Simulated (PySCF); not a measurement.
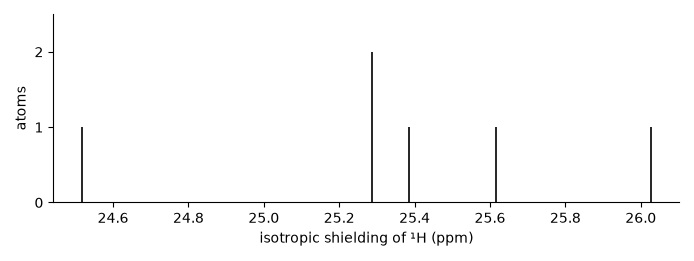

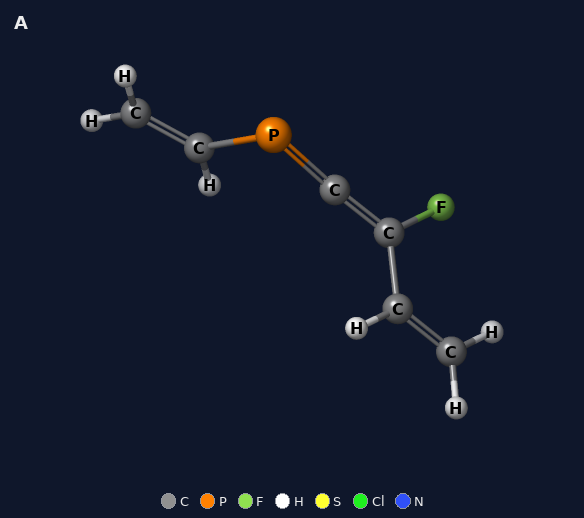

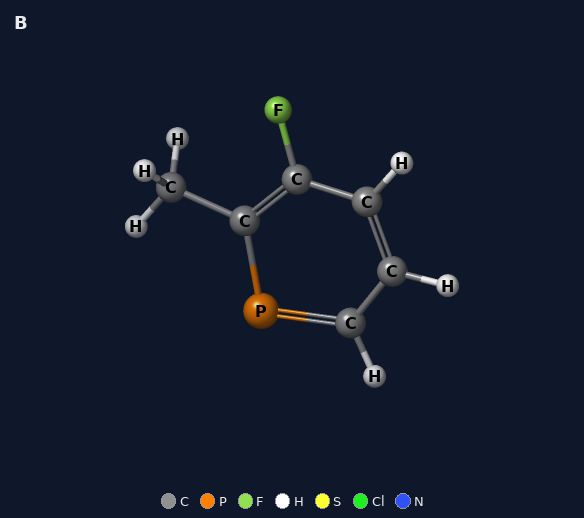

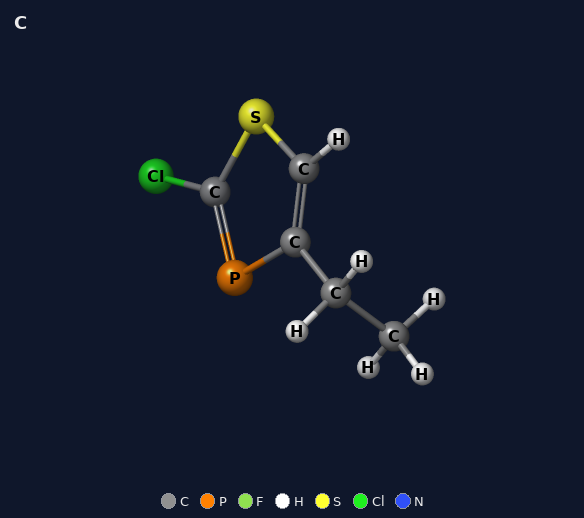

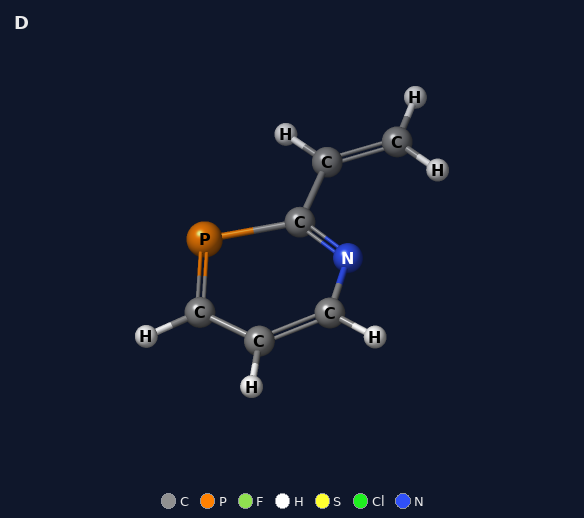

The sticks are computed shieldings of one of the molecules, for one fixed geometry (GFN2-xTB) with near-equal lines merged to their mean. Low shielding means a high chemical shift. Method: GIAO PBE0/pcSseg-1 NMR shielding, non-relativistic, gas phase (PySCF 2.14.0).

Question: Which molecule gives this pattern?

Answer: A, `C=CP=C=C(F)C=C`. Its 6 H atoms give lines at 24.52, 25.29 (2 atoms), 25.38, 25.62, 26.03 ppm.

The geometry is semi-empirical. Around P such bond lengths and angles can be off by a tenth of an ångström or more and by several degrees, and values that hang on the shape move with them.

Timing: 4 timed runs behind this (PBE0/pcSseg-1 NMR shielding; inputs of 14 atoms) took 72 s to 1.8 min of wall time each, on one thread (processor not recorded).
